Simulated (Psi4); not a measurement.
# Single-point calculation of CH₃ClF₂Si

System: CH₃ClF₂Si, SMILES C[Si](F)(F)Cl.
Method: MP2/6-311+G**, RHF (Psi4 1.11).

The geometry comes from this level: PBE0-D4/def2-TZVP.

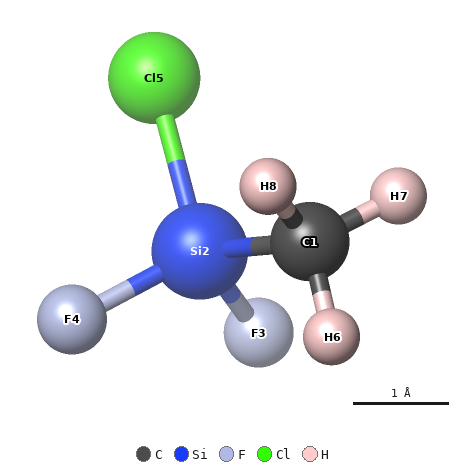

**Figure 1.** The structure as given in the input (ball-and-stick view, seen at a tilt; atoms are numbered from 1 in the order of the input). Bond lengths as drawn: Cl–Si 2.03 Å, C–H 1.09 Å, C–Si 1.83 Å and F–Si 1.58 Å.

Input (ch3clf2si.in)
```
memory 1600 MB

molecule geom {
  0 1
  C     -0.808500    -0.299000     0.512200
  Si     0.690600     0.151400    -0.439200
  F      1.987000    -0.472300     0.219100
  F      0.616200    -0.415600    -1.914200
  Cl     0.963100     2.158500    -0.560900
  H     -0.917100    -1.385400     0.549800
  H     -0.740200     0.080400     1.533400
  H     -1.698800     0.124800     0.044100
  symmetry c1
}

set globals {
  basis           6-311+G**
  reference       rhf
  puream          true
  scf_type        df
  num_frozen_docc 13
}

energy("mp2")
```

Machine: 1 thread of AMD EPYC (Zen 5), 16 GiB of memory available, shared host.

Run as:
```bash
psi4 ch3clf2si.in ch3clf2si.out -n 1
```

The program's output
```
Psi4 1.11 release

   => Loading Basis Set <=

    Name: 6-311+G**
    Role: ORBITAL
    Keyword: BASIS

         ---------------------------------------------------------
                                   SCF
                              RHF Reference
                        1 Threads,   1525 MiB Core
         ---------------------------------------------------------

  ==> Geometry <==

    Molecular point group: c1
    Full point group: C1

    Geometry (in Angstrom), charge = 0, multiplicity = 1:

       Center              X                  Y                   Z               Mass
    ------------   -----------------  -----------------  -----------------  -----------------
         C           -1.579170733429    -0.799748732865     0.993507567973    12.000000000000
         SI          -0.080070733429    -0.349348732865     0.042107567973    27.976926534650
         F            1.216329266571    -0.973048732865     0.700407567973    18.998403162730
         F           -0.154470733429    -0.916348732865    -1.432892432027    18.998403162730
         CL           0.192429266571     1.657751267135    -0.079592432027    34.968852682000
         H           -1.687770733429    -1.886148732865     1.031107567973     1.007825032230
         H           -1.510870733429    -0.420348732865     2.014707567973     1.007825032230
         H           -2.469470733429    -0.375948732865     0.525407567973     1.007825032230

  Running in c1 symmetry.

  Rotational constants: A =      0.12511  B =      0.08022  C =      0.07680 [cm^-1]
  Rotational constants: A =   3750.73729  B =   2404.86574  C =   2302.36457 [MHz]
  Nuclear repulsion =  314.840916704480094

  Charge       = 0
  Multiplicity = 1
  Electrons    = 58
  Nalpha       = 29
  Nbeta        = 29

  ==> Algorithm <==

  SCF Algorithm Type is DF.
  DIIS enabled.
  MOM disabled.
  Fractional occupation disabled.
  Guess Type is SAD.
  Energy threshold   = 1.00e-08
  Density threshold  = 1.00e-08
  Integral threshold = 1.00e-12

  ==> Primary Basis <==

  Basis Set: 6-311+G**
    Blend: 6-311+G**
    Number of shells: 70
    Number of basis functions: 144
    Number of Cartesian functions: 149
    Spherical Harmonics?: true
    Max angular momentum: 2

   => Loading Basis Set <=

    Name: (6-311+G** AUX)
    Role: JKFIT
    Keyword: DF_BASIS_SCF

  ==> Integral Setup <==

  DFHelper Memory: AOs need 0.109 GiB; user supplied 1.118 GiB.
  SCF_SUBTYPE=INCORE selected. In-core MEM_DF algorithm will be used.
  Using in-core AOs.

  ==> MemDFJK: Density-Fitted J/K Matrices <==

    J tasked:                   Yes
    K tasked:                   Yes
    wK tasked:                   No
    Memory [MiB]:              1144
    Algorithm:                 Core
    Schwarz Cutoff:           1E-12
    Mask sparsity (%):       5.2758
    Fitting Condition:        1E-10

   => Auxiliary Basis Set <=

  Basis Set: (6-311+G** AUX)
    Blend: HEAVY-AUG-CC-PVTZ-JKFIT
    Number of shells: 204
    Number of basis functions: 694
    Number of Cartesian functions: 858
    Spherical Harmonics?: true
    Max angular momentum: 4

  Minimum eigenvalue in the overlap matrix is 7.0356107330E-04.
  Reciprocal condition number of the overlap matrix is 8.1407513424E-05.
    Using symmetric orthogonalization.

  ==> Pre-Iterations <==

  SCF Guess: Superposition of Atomic Densities via on-the-fly atomic UHF (no occupation information).

   -------------------------
    Irrep   Nso     Nmo
   -------------------------
     A        144     144
   -------------------------
    Total     144     144
   -------------------------

  ==> Iterations <==

                           Total Energy        Delta E     RMS |[F,P]|

   @DF-RHF iter SAD:  -986.43013985638549   -9.86430e+02   0.00000e+00
   @DF-RHF iter   1:  -987.08389831941145   -6.53758e-01   3.87178e-03 ADIIS/DIIS
   @DF-RHF iter   2:  -987.18262326579884   -9.87249e-02   2.07785e-03 ADIIS/DIIS
   @DF-RHF iter   3:  -987.20969764212862   -2.70744e-02   2.97797e-04 ADIIS/DIIS
   @DF-RHF iter   4:  -987.21087284090061   -1.17520e-03   9.84793e-05 DIIS
   @DF-RHF iter   5:  -987.21104982426095   -1.76983e-04   2.35318e-05 DIIS
   @DF-RHF iter   6:  -987.21105918292028   -9.35866e-06   4.56923e-06 DIIS
   @DF-RHF iter   7:  -987.21105967143387   -4.88514e-07   8.96799e-07 DIIS
   @DF-RHF iter   8:  -987.21105968646555   -1.50317e-08   2.43041e-07 DIIS
   @DF-RHF iter   9:  -987.21105968761970   -1.15415e-09   6.69822e-08 DIIS
   @DF-RHF iter  10:  -987.21105968773861   -1.18916e-10   1.65120e-08 DIIS
   @DF-RHF iter  11:  -987.21105968774430   -5.68434e-12   3.48660e-09 DIIS
  Energy and wave function converged.

  ==> Post-Iterations <==

    Orbital Energies [Eh]
    ---------------------

    Doubly Occupied:

       1A   -104.848515     2A    -68.903492     3A    -26.314113
       4A    -26.314078     5A    -11.243875     6A    -10.576658
       7A     -8.044734     8A     -8.042259     9A     -8.042259
      10A     -6.240923    11A     -4.350045    12A     -4.349389
      13A     -4.347305    14A     -1.631094    15A     -1.610860
      16A     -1.125270    17A     -0.989971    18A     -0.802947
      19A     -0.739109    20A     -0.713477    21A     -0.709707
      22A     -0.681610    23A     -0.662991    24A     -0.610219
      25A     -0.590244    26A     -0.583052    27A     -0.519793
      28A     -0.491996    29A     -0.482454

    Virtual:

      30A      0.048899    31A      0.075856    32A      0.079987
      33A      0.082566    34A      0.113444    35A      0.120613
      36A      0.123859    37A      0.135870    38A      0.146405
      39A      0.168426    40A      0.176973    41A      0.192148
      42A      0.205739    43A      0.213843    44A      0.233957
      45A      0.251741    46A      0.277801    47A      0.285595
      48A      0.367094    49A      0.372610    50A      0.379343
      51A      0.382990    52A      0.401942    53A      0.412973
      54A      0.427106    55A      0.447616    56A      0.467041
      57A      0.483179    58A      0.501163    59A      0.513056
      60A      0.535139    61A      0.576419    62A      0.593444
      63A      0.623757    64A      0.627433    65A      0.662483
      66A      0.746890    67A      0.806421    68A      0.808150
      69A      0.824131    70A      0.833800    71A      0.905397
      72A      0.936896    73A      1.030945    74A      1.114583
      75A      1.143605    76A      1.149431    77A      1.169998
      78A      1.199092    79A      1.225740    80A      1.233707
      81A      1.331688    82A      1.373638    83A      1.495330
      84A      1.516815    85A      1.533461    86A      1.603217
      87A      1.619020    88A      1.623859    89A      1.652801
      90A      1.685679    91A      1.695585    92A      1.701182
      93A      1.760323    94A      1.809095    95A      1.811045
      96A      1.965433    97A      1.986871    98A      2.000289
      99A      2.275434   100A      2.306078   101A      2.324769
     102A      2.466540   103A      2.467010   104A      2.636159
     105A      2.645264   106A      2.763356   107A      2.775871
     108A      2.814208   109A      2.826341   110A      2.870918
     111A      2.888495   112A      3.126781   113A      3.594547
     114A      4.104728   115A      4.114358   116A      4.187772
     117A      4.194937   118A      4.198745   119A      4.204598
     120A      4.207604   121A      4.270811   122A      4.277030
     123A      4.348293   124A      4.541336   125A      4.709137
     126A      6.213507   127A      6.918048   128A      6.932626
     129A      6.952767   130A      7.004254   131A      7.012959
     132A      7.030989   133A     10.420871   134A     12.212406
     135A     12.302540   136A     12.305351   137A     25.071416
     138A     26.736940   139A     26.783533   140A     27.148250
     141A     68.762549   142A     68.769064   143A    143.949548
     144A    219.289152

    Final Occupation by Irrep:
              A
    DOCC [    29 ]
    NA   [    29 ]
    NB   [    29 ]

  @DF-RHF Final Energy:  -987.21105968774430

   => Energetics <=

    Nuclear Repulsion Energy =            314.8409167044800938
    One-Electron Energy =               -1994.9790810739289100
    Two-Electron Energy =                 692.9271046817044635
    Total Energy =                       -987.2110596877442958

Computation Completed

Properties will be evaluated at   0.000000,   0.000000,   0.000000 [a0]

Properties computed using the SCF density matrix

 Multipole Moments:

 ------------------------------------------------------------------------------------
     Multipole            Electronic (a.u.)      Nuclear  (a.u.)        Total (a.u.)
 ------------------------------------------------------------------------------------

 L = 1.  Multiply by 2.5417464519 to convert [e a0] to [Debye]
 Dipole X            :          5.6243140           -6.4932927           -0.8689788
 Dipole Y            :          2.1047644           -2.2575169           -0.1527526
 Dipole Z            :         -3.5586763            4.1126846            0.5540083
 Magnitude           :                                                    1.0418170

 ------------------------------------------------------------------------------------

	total time  =          2 seconds =       0.03 minutes

  //>>>>>>>>>>>>>>>>>>>>>>>>>>>>>>>>>>>//
  //               DFMP2               //
  //<<<<<<<<<<<<<<<<<<<<<<<<<<<<<<<<<<<//

   => Loading Basis Set <=

    Name: (6-311+G** AUX)
    Role: RIFIT
    Keyword: DF_BASIS_MP2

	 --------------------------------------------------------
	                          DF-MP2
	      2nd-Order Density-Fitted Moller-Plesset Theory
	              RMP2 Wavefunction,   1 Threads

	 --------------------------------------------------------

   => Auxiliary Basis Set <=

  Basis Set: (6-311+G** AUX)
    Blend: HEAVY-AUG-CC-PVTZ-RI
    Number of shells: 188
    Number of basis functions: 702
    Number of Cartesian functions: 895
    Spherical Harmonics?: true
    Max angular momentum: 4

	 --------------------------------------------------------
	                 NBF =   144, NAUX =   702
	 --------------------------------------------------------
	   CLASS    FOCC     OCC    AOCC    AVIR     VIR    FVIR
	   PAIRS      13      29      16     115     115       0
	 --------------------------------------------------------

	-----------------------------------------------------------
	 ==================> DF-MP2 Energies <====================
	-----------------------------------------------------------
	 Reference Energy          =    -987.2110596877442958 [Eh]
	 Singles Energy            =      -0.0000000000000000 [Eh]
	 Same-Spin Energy          =      -0.2081585897503838 [Eh]
	 Opposite-Spin Energy      =      -0.5866154544633640 [Eh]
	 Correlation Energy        =      -0.7947740442137479 [Eh]
	 Total Energy              =    -988.0058337319580914 [Eh]
	-----------------------------------------------------------
	 ================> DF-SCS-MP2 Energies <==================
	-----------------------------------------------------------
	 SCS Same-Spin Scale       =       0.3333333333333333 [-]
	 SCS Opposite-Spin Scale   =       1.2000000000000000 [-]
	 SCS Same-Spin Energy      =      -0.0693861965834613 [Eh]
	 SCS Opposite-Spin Energy  =      -0.7039385453560368 [Eh]
	 SCS Correlation Energy    =      -0.7733247419394981 [Eh]
	 SCS Total Energy          =    -987.9843844296838142 [Eh]
	-----------------------------------------------------------

	total time  =          0 seconds =       0.00 minutes

    Psi4 run time: 0:00:02.25
```

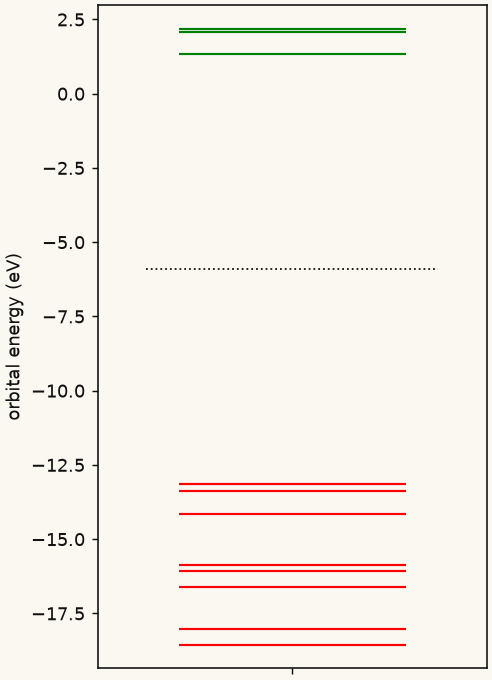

**Figure 2.** Orbital energies near the frontier (SCF reference); the dotted line parts filled from empty levels, and levels within 0.02 eV of each other stand side by side. Highest filled −13.13 eV, lowest empty 1.33 eV, 14.46 eV apart.

Key numbers

| quantity | value |
| --- | --- |
| outcome | converged |
| total energy | −988.005834 hartree |
| SCF energy | −987.211060 hartree |
| MP2 energy | −988.005834 hartree |
| correlation energy | −0.794774 hartree |
| basis functions | 144 |
| HOMO of the SCF reference | −13.13 eV |
| LUMO of the SCF reference | 1.33 eV |
| wall time | 2.9 s |
| peak memory | 0.33 GiB |
